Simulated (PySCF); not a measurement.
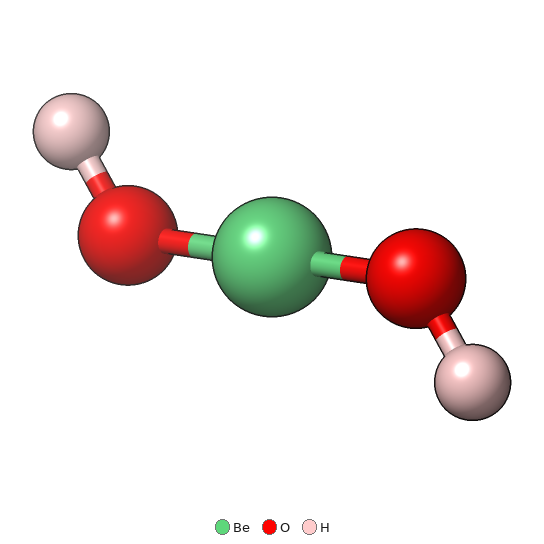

The computed geometry is a stationary point of PBE0/def2-TZVP, a saddle point of order 1. Properties computed with RKS-based PBE0, Be def2-TZVP, O def2-TZVP, H def2-TZVP; non-relativistic; density fitting (PySCF 2.14.0).

Computed properties:

The species is BeH2O2.
- dipole moment: 0.00 D
- HOMO energy (Kohn–Sham orbital): −8.65 eV
- LUMO energy (Kohn–Sham orbital): −0.36 eV
- HOMO–LUMO gap: 8.29 eV
- mean static polarisability: 19.9 bohr³

The PySCF run behind this (5 atoms in its input) took 13 s on 4 threads (processor not recorded).
